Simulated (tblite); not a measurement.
**Geometry relaxation, with input and output: C16H10S (part 1 of 2)**

C16H10S, SMILES c1ccc2c(c1)c1ccccc1c1cscc21, computed with GFN2-xTB geometry optimisation, gas phase (tblite 0.8.0).

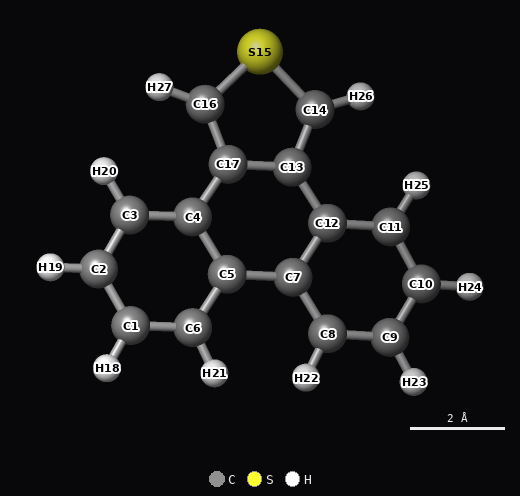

*The input geometry (ball-and-stick view, seen at a tilt; atoms are numbered from 1 in the order of the input).*

Bond lengths as drawn: C–C 1.38 to 1.48 Å, C–H 1.07 to 1.09 Å and C–S 1.72 Å.

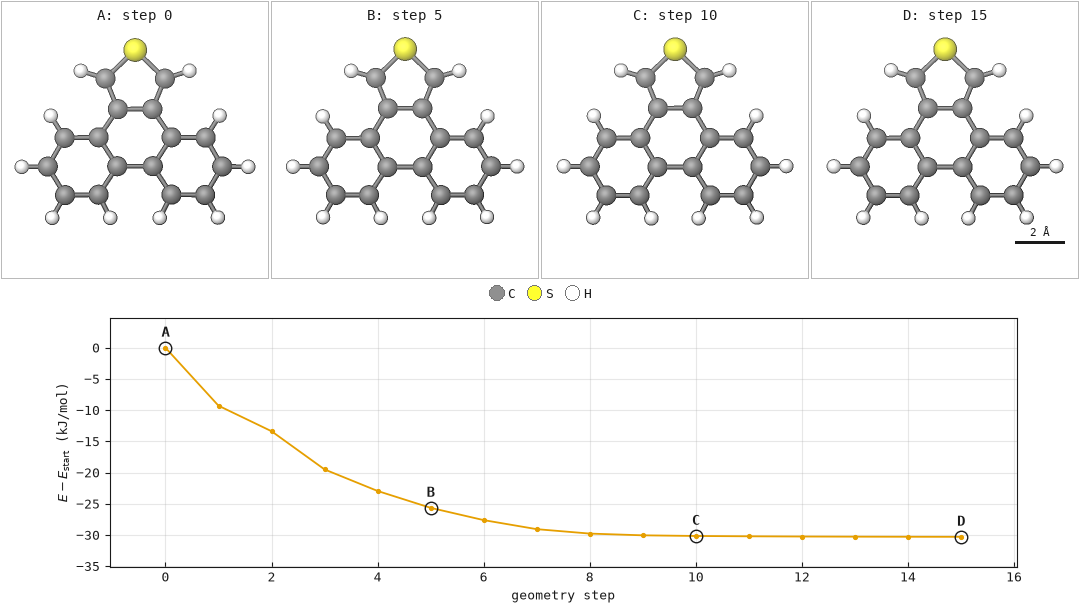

*Frames of the relaxation (ball-and-stick view, seen at a tilt) above the curves, on which the letters mark them (steps are counted from 0).*

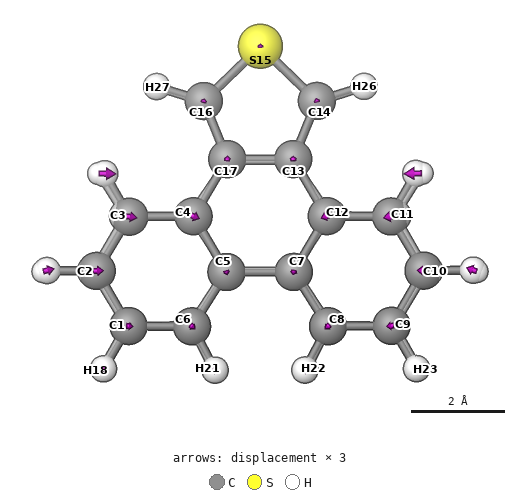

*Start (faint) and end (solid) with the displacements as pink arrows, magnified 3 times (ball-and-stick view, seen at a tilt). The two geometries are laid on each other by the best rigid fit.*

The energy falls by 30.3 kJ/mol in 15 geometry steps. Largest force component: 1.2 eV/Å at the start, 0.02 eV/Å at the end. The largest moves after the best rigid fit, 0.14 Å, are those of H20 and H25. Largest moves by element: H 0.14 Å, C 0.10 Å, S 0.03 Å. Among the contacts that change: C4–C5 1.438 → 1.411 Å, C11–C12 1.421 → 1.397 Å, C7–C12 1.433 → 1.412 Å, C5–C7 1.481 → 1.461 Å. Among the angles that change: C7–C12–C13 113.3° → 119.2°, C11–C12–C13 124.7° → 120.7°, C4–C17–C13 124.2° → 120.3°. (Atoms are counted from 1 in the order of the input.)

The input and output of the run follow.

### Input
```
{"job": {"kind": "relax", "xc": "GFN2-xTB", "basis": "xTB"}, "charge": 0, "multiplicity": 1}
C     -2.048300    -2.821000    -0.403700
C     -3.134100    -1.972700    -0.192200
C     -2.896500    -0.628800     0.050900
C     -1.577600    -0.110700     0.062500
C     -0.433100    -0.955500    -0.147700
C     -0.746200    -2.318300    -0.387000
C      0.954300    -0.436100    -0.138300
C      2.089400    -1.261000    -0.350000
C      3.407600    -0.787500    -0.338900
C      3.660200     0.555300    -0.104700
C      2.600500     1.423200     0.111900
C      1.263400     0.942200     0.101700
C      0.110700     1.747600     0.320100
C      0.156100     3.101400     0.559600
S     -1.414600     3.771500     0.774000
C     -2.159300     2.241300     0.541700
C     -1.235300     1.245900     0.300300
H     -2.222700    -3.880900    -0.588400
H     -4.145400    -2.363500    -0.196800
H     -3.754000     0.021700     0.220500
H      0.041800    -3.041300    -0.561500
H      1.969600    -2.325800    -0.540900
H      4.231800    -1.469500    -0.505700
H      4.680700     0.920400    -0.098100
H      2.822400     2.474700     0.295400
H      1.000300     3.760100     0.637600
H     -3.233900     2.183100     0.585100
```

The first line tells a small driver script what to run in tblite; the rest is the geometry in Å.

Launch command:
```bash
OMP_NUM_THREADS=1 python <driver script> task.json out
```

### Output
```
step      E/eV     max force
  0   -1159.10119    1.444
  1   -1159.19741    0.572
  2   -1159.23978    0.468
  3   -1159.30322    0.459
  4   -1159.33898    0.372
  5   -1159.36697    0.286
  6   -1159.38735    0.299
  7   -1159.40236    0.209
  8   -1159.40970    0.141
  9   -1159.41259    0.079
 10   -1159.41367    0.059
 11   -1159.41422    0.048
 12   -1159.41458    0.033
 13   -1159.41482    0.035
 14   -1159.41498    0.021
 15   -1159.41509    0.020
```

### Trajectory as extended XYZ (Å, eV, eV/Å), 16 frames, from step=0 to step=15
```
27
Properties=species:S:1:pos:R:3:forces:R:3 step=0 energy=-1159.10119
C    -2.0483   -2.8210   -0.4037    0.4000   0.3700   0.0020
C    -3.1341   -1.9727   -0.1922    0.4070   0.2590   0.1220
C    -2.8965   -0.6288    0.0509    0.4720   0.0300  -0.1010
C    -1.5776   -0.1107    0.0625    0.7500  -1.2250  -0.1480
C    -0.4331   -0.9555   -0.1477   -0.6900  -0.5880  -0.1950
C    -0.7462   -2.3183   -0.3870   -0.0640   0.0620   0.0630
C     0.9543   -0.4361   -0.1383    0.9560  -0.1870  -0.0180
C     2.0894   -1.2610   -0.3500    0.1050  -0.0270  -0.0460
C     3.4076   -0.7875   -0.3389   -1.0010  -0.1820   0.0520
C     3.6602    0.5553   -0.1047   -0.3350   0.2740   0.0350
C     2.6005    1.4232    0.1119   -0.5040  -0.4440  -0.0260
C     1.2634    0.9422    0.1017    0.2690  -1.0340  -0.2160
C     0.1107    1.7476    0.3201   -0.1250   1.1580   0.1620
C     0.1561    3.1014    0.5596   -0.5240   0.0130   0.0700
S    -1.4146    3.7715    0.7740    0.0850  -0.1300  -0.0150
C    -2.1593    2.2413    0.5417    0.3350   0.1720  -0.0350
C    -1.2353    1.2459    0.3003   -0.7390   1.1890   0.2770
H    -2.2227   -3.8809   -0.5884    0.1460   0.3300   0.0480
H    -4.1454   -2.3635   -0.1968    0.1550   0.0960  -0.0140
H    -3.7540    0.0217    0.2205    0.4130  -0.0660  -0.0360
H     0.0418   -3.0413   -0.5615    0.0130   0.1710   0.0300
H     1.9696   -2.3258   -0.5409   -0.0970   0.2650   0.0610
H     4.2318   -1.4695   -0.5057   -0.1690   0.0150   0.0030
H     4.6807    0.9204   -0.0981   -0.1490   0.0070   0.0180
H     2.8224    2.4747    0.2954   -0.2890  -0.3610  -0.0550
H     1.0003    3.7601    0.6376   -0.0710  -0.1350  -0.0290
H    -3.2339    2.1831    0.5851    0.2530  -0.0310  -0.0090
27
Properties=species:S:1:pos:R:3:forces:R:3 step=1 energy=-1159.19741
C    -2.0426   -2.8157   -0.4036    0.0960   0.1240  -0.0090
C    -3.1282   -1.9690   -0.1905    0.1980   0.0840   0.0760
C    -2.8898   -0.6284    0.0495    0.3980   0.0180  -0.0700
C    -1.5669   -0.1282    0.0603    0.3460   0.1520   0.0930
C    -0.4429   -0.9640   -0.1505    0.3120  -0.2520  -0.1450
C    -0.7471   -2.3174   -0.3861    0.1250  -0.2190  -0.0200
C     0.9680   -0.4388   -0.1385   -0.0090  -0.3280  -0.0150
C     2.0908   -1.2614   -0.3506   -0.1030  -0.3020  -0.0710
C     3.3933   -0.7901   -0.3382   -0.0610   0.1130   0.0450
C     3.6554    0.5592   -0.1042   -0.2810  -0.1380  -0.0330
C     2.5933    1.4168    0.1115   -0.2490  -0.1900  -0.0010
C     1.2672    0.9274    0.0986   -0.3950  -0.2120  -0.0190
C     0.1089    1.7642    0.3224    0.0820  -0.0910  -0.0670
C     0.1486    3.1016    0.5606   -0.0350   0.5240   0.1280
S    -1.4134    3.7696    0.7738   -0.0990   0.2610   0.0650
C    -2.1545    2.2438    0.5412   -0.3650   0.4360   0.0620
C    -1.2458    1.2629    0.3043    0.0480  -0.2730  -0.0450
H    -2.2206   -3.8761   -0.5877    0.1510   0.3440   0.0500
H    -4.1431   -2.3621   -0.1970    0.2730   0.1360  -0.0110
H    -3.7481    0.0208    0.2200    0.4480  -0.0360  -0.0350
H     0.0420   -3.0389   -0.5611    0.0250   0.1550   0.0270
H     1.9682   -2.3220   -0.5400   -0.1090   0.1220   0.0330
H     4.2294   -1.4693   -0.5056   -0.3380   0.1270   0.0330
H     4.6786    0.9205   -0.0979   -0.2080  -0.0150   0.0160
H     2.8183    2.4696    0.2946   -0.3490  -0.3830  -0.0550
H     0.9993    3.7582    0.6371   -0.1630  -0.1570  -0.0280
H    -3.2302    2.1827    0.5849    0.2620  -0.0010  -0.0050
27
Properties=species:S:1:pos:R:3:forces:R:3 step=2 energy=-1159.23978
C    -2.0393   -2.8122   -0.4037    0.0260   0.0330  -0.0040
C    -3.1234   -1.9666   -0.1887    0.1520   0.0590   0.0450
C    -2.8814   -0.6280    0.0479    0.3450   0.0400  -0.0340
C    -1.5581   -0.1310    0.0612    0.1980   0.2860   0.0870
C    -0.4410   -0.9705   -0.1536    0.4580  -0.0600  -0.0740
C    -0.7454   -2.3206   -0.3862    0.1270  -0.1280  -0.0240
C     0.9719   -0.4448   -0.1388   -0.3170  -0.3150  -0.0200
C     2.0897   -1.2663   -0.3519   -0.0280  -0.1120  -0.0270
C     3.3880   -0.7891   -0.3372    0.0390   0.0050   0.0100
C     3.6495    0.5582   -0.1046   -0.1540  -0.1090  -0.0230
C     2.5872    1.4119    0.1114   -0.2800  -0.1860  -0.0060
C     1.2621    0.9196    0.0974   -0.3390   0.0480   0.0300
C     0.1097    1.7677    0.3220   -0.0990  -0.0750  -0.0400
C     0.1458    3.1099    0.5630   -0.0970   0.0570   0.0370
S    -1.4146    3.7732    0.7747   -0.1410   0.3080   0.0740
C    -2.1588    2.2515    0.5420    0.1000   0.1220  -0.0140
C    -1.2483    1.2637    0.3047    0.1260  -0.0500  -0.0100
H    -2.2176   -3.8693   -0.5867    0.1220   0.2280   0.0310
H    -4.1382   -2.3595   -0.1973    0.2680   0.1410  -0.0050
H    -3.7392    0.0199    0.2193    0.4280   0.0020  -0.0290
H     0.0424   -3.0357   -0.5605    0.1290   0.0170  -0.0040
H     1.9661   -2.3189   -0.5392   -0.1160  -0.1300  -0.0150
H     4.2233   -1.4673   -0.5051   -0.2880   0.1020   0.0270
H     4.6747    0.9203   -0.0975   -0.2700  -0.0350   0.0140
H     2.8115    2.4620    0.2935   -0.3460  -0.2890  -0.0380
H     0.9964    3.7551    0.6366    0.0060   0.0220  -0.0030
H    -3.2250    2.1825    0.5848   -0.0450   0.0170   0.0140
27
Properties=species:S:1:pos:R:3:forces:R:3 step=3 energy=-1159.30322
C    -2.0329   -2.8053   -0.4040    0.0210  -0.0320   0.0190
C    -3.1112   -1.9607   -0.1848    0.1260   0.0400  -0.0190
C    -2.8591   -0.6261    0.0446    0.2320   0.0880   0.0430
C    -1.5386   -0.1317    0.0640    0.0970   0.3060   0.0140
C    -0.4281   -0.9825   -0.1603    0.1760   0.2360   0.0860
C    -0.7399   -2.3277   -0.3866    0.1350   0.1120  -0.0170
C     0.9713   -0.4621   -0.1399   -0.3750   0.0700   0.0030
C     2.0881   -1.2752   -0.3545   -0.0720   0.0820   0.0380
C     3.3782   -0.7889   -0.3356    0.0990  -0.0510  -0.0240
C     3.6366    0.5552   -0.1055   -0.0800  -0.0930   0.0010
C     2.5691    1.3984    0.1110   -0.2220  -0.1410  -0.0170
C     1.2475    0.9072    0.0958   -0.2860   0.1720   0.0550
C     0.1066    1.7754    0.3213   -0.2020  -0.1620  -0.0140
C     0.1369    3.1206    0.5670    0.0160  -0.2490  -0.0450
S    -1.4199    3.7860    0.7780   -0.1180   0.2320   0.0540
C    -2.1585    2.2643    0.5423    0.1790  -0.1410  -0.0470
C    -1.2509    1.2694    0.3065    0.2880   0.0120  -0.0170
H    -2.2097   -3.8530   -0.5844    0.0360  -0.1060  -0.0240
H    -4.1236   -2.3518   -0.1977    0.1770   0.1320   0.0100
H    -3.7141    0.0187    0.2174    0.3320   0.1130  -0.0070
H     0.0470   -3.0308   -0.5599    0.2920  -0.2360  -0.0610
H     1.9596   -2.3183   -0.5385   -0.0880  -0.4440  -0.0780
H     4.2069   -1.4618   -0.5036   -0.0430  -0.0620  -0.0140
H     4.6611    0.9190   -0.0967   -0.2810  -0.0220   0.0120
H     2.7918    2.4428    0.2908   -0.3260  -0.0750   0.0020
H     0.9932    3.7518    0.6357    0.1020   0.1640   0.0210
H    -3.2195    2.1827    0.5851   -0.2160   0.0540   0.0270
27
Properties=species:S:1:pos:R:3:forces:R:3 step=4 energy=-1159.33898
C    -2.0274   -2.8007   -0.4038    0.1110  -0.1070   0.0140
C    -3.1002   -1.9557   -0.1825    0.1150   0.0870  -0.0420
C    -2.8397   -0.6232    0.0432    0.1260   0.0770   0.0750
C    -1.5225   -0.1285    0.0657   -0.0370   0.2260  -0.0330
C    -0.4191   -0.9869   -0.1633   -0.0350   0.2660   0.1420
C    -0.7339   -2.3300   -0.3871    0.1920   0.1120  -0.0330
C     0.9668   -0.4712   -0.1405   -0.2100   0.2170   0.0000
C     2.0852   -1.2801   -0.3555   -0.1220   0.0110   0.0380
C     3.3721   -0.7894   -0.3349    0.0170  -0.1580  -0.0490
C     3.6257    0.5517   -0.1060   -0.0870  -0.0290   0.0260
C     2.5530    1.3866    0.1103   -0.1530  -0.0490  -0.0130
C     1.2326    0.8999    0.0954   -0.1120   0.1880   0.0480
C     0.1017    1.7783    0.3206   -0.1100  -0.0510   0.0250
C     0.1316    3.1252    0.5692    0.0710  -0.2580  -0.0630
S    -1.4251    3.7981    0.7811   -0.0160   0.0060   0.0030
C    -2.1574    2.2716    0.5419    0.1720  -0.2370  -0.0490
C    -1.2480    1.2734    0.3073    0.1030   0.1100   0.0030
H    -2.2038   -3.8442   -0.5833   -0.0060  -0.2570  -0.0490
H    -4.1108   -2.3443   -0.1979    0.0950   0.1240   0.0200
H    -3.6911    0.0201    0.2160    0.2290   0.2010   0.0140
H     0.0553   -3.0318   -0.5606    0.2450  -0.2380  -0.0600
H     1.9538   -2.3252   -0.5393   -0.0450  -0.3630  -0.0670
H     4.1955   -1.4596   -0.5031    0.1230  -0.1710  -0.0420
H     4.6473    0.9179   -0.0958   -0.2310   0.0110   0.0130
H     2.7726    2.4285    0.2890   -0.3000   0.0440   0.0240
H     0.9920    3.7518    0.6354    0.0830   0.1720   0.0260
H    -3.2182    2.1838    0.5857   -0.2170   0.0660   0.0270
27
Properties=species:S:1:pos:R:3:forces:R:3 step=5 energy=-1159.36697
C    -2.0199   -2.7988   -0.4034    0.1710  -0.1130   0.0060
C    -3.0885   -1.9495   -0.1812    0.1580   0.0220  -0.0630
C    -2.8210   -0.6196    0.0433   -0.0370   0.0730   0.0820
C    -1.5096   -0.1223    0.0666   -0.0920   0.0770  -0.0580
C    -0.4130   -0.9868   -0.1634   -0.1670   0.1570   0.1260
C    -0.7247   -2.3309   -0.3883    0.1530   0.0570  -0.0320
C     0.9611   -0.4750   -0.1410    0.0170   0.2040  -0.0100
C     2.0799   -1.2858   -0.3561   -0.1160  -0.0500   0.0250
C     3.3664   -0.7927   -0.3351   -0.0810  -0.1990  -0.0520
C     3.6141    0.5483   -0.1060   -0.1270  -0.0650   0.0230
C     2.5368    1.3761    0.1096   -0.0280   0.0770   0.0010
C     1.2185    0.8962    0.0957    0.0510   0.1030   0.0180
C     0.0969    1.7803    0.3205    0.0030   0.0730   0.0530
C     0.1288    3.1268    0.5704    0.1040  -0.1110  -0.0440
S    -1.4291    3.8071    0.7834    0.0860  -0.2040  -0.0440
C    -2.1554    2.2746    0.5411   -0.0300  -0.1440  -0.0100
C    -1.2452    1.2780    0.3080   -0.0450   0.0950   0.0020
H    -2.1989   -3.8414   -0.5833   -0.0150  -0.2720  -0.0500
H    -4.0984   -2.3356   -0.1976    0.0420   0.1220   0.0270
H    -3.6676    0.0252    0.2152    0.1210   0.2560   0.0320
H     0.0659   -3.0359   -0.5620    0.1490  -0.1430  -0.0400
H     1.9481   -2.3358   -0.5409   -0.0220  -0.1760  -0.0340
H     4.1885   -1.4613   -0.5034    0.1890  -0.2080  -0.0510
H     4.6317    0.9174   -0.0949   -0.1540   0.0490   0.0150
H     2.7507    2.4171    0.2879   -0.2510   0.1270   0.0380
H     0.9916    3.7541    0.6355    0.0240   0.1270   0.0230
H    -3.2195    2.1860    0.5866   -0.1020   0.0700   0.0180
27
Properties=species:S:1:pos:R:3:forces:R:3 step=6 energy=-1159.38735
C    -2.0114   -2.7996   -0.4030    0.1650  -0.1320  -0.0140
C    -3.0771   -1.9452   -0.1815    0.1350  -0.0010  -0.0480
C    -2.8089   -0.6156    0.0449   -0.1160  -0.0030   0.0460
C    -1.5024   -0.1158    0.0662   -0.1070  -0.0530  -0.0500
C    -0.4113   -0.9839   -0.1612   -0.1330  -0.0030   0.0560
C    -0.7154   -2.3307   -0.3898    0.1030  -0.0160  -0.0180
C     0.9572   -0.4740   -0.1416    0.1240   0.0900  -0.0120
C     2.0738   -1.2911   -0.3560   -0.0800  -0.1170  -0.0030
C     3.3613   -0.7987   -0.3362   -0.0810  -0.1910  -0.0440
C     3.6032    0.5439   -0.1056   -0.1150  -0.0820   0.0110
C     2.5254    1.3706    0.1091    0.0690   0.1160   0.0060
C     1.2092    0.8958    0.0963    0.1360   0.0120  -0.0100
C     0.0940    1.7824    0.3213    0.0750   0.0810   0.0450
C     0.1293    3.1267    0.5705    0.0990   0.0760  -0.0080
S    -1.4303    3.8095    0.7842    0.1190  -0.2680  -0.0590
C    -2.1559    2.2747    0.5405   -0.1190  -0.0320   0.0190
C    -1.2436    1.2819    0.3082   -0.1370   0.0770   0.0020
H    -2.1956   -3.8444   -0.5842    0.0110  -0.1610  -0.0300
H    -4.0887   -2.3270   -0.1968    0.0440   0.1110   0.0250
H    -3.6488    0.0338    0.2152    0.0070   0.2680   0.0450
H     0.0761   -3.0414   -0.5637    0.0460  -0.0050  -0.0110
H     1.9437   -2.3464   -0.5426   -0.0240   0.0180   0.0040
H     4.1869   -1.4663   -0.5046    0.1260  -0.1560  -0.0380
H     4.6177    0.9181   -0.0939   -0.1090   0.0510   0.0140
H     2.7303    2.4115    0.2879   -0.1760   0.1780   0.0440
H     0.9915    3.7580    0.6361   -0.0240   0.0770   0.0180
H    -3.2220    2.1888    0.5875   -0.0370   0.0620   0.0110
```

Run time: the GFN2-xTB geometry optimisation behind this (27 atoms in its input) took 0.22 s of wall time on one thread of Arm Neoverse V2, with a peak memory of 0.18 GiB. The host was shared with other jobs.
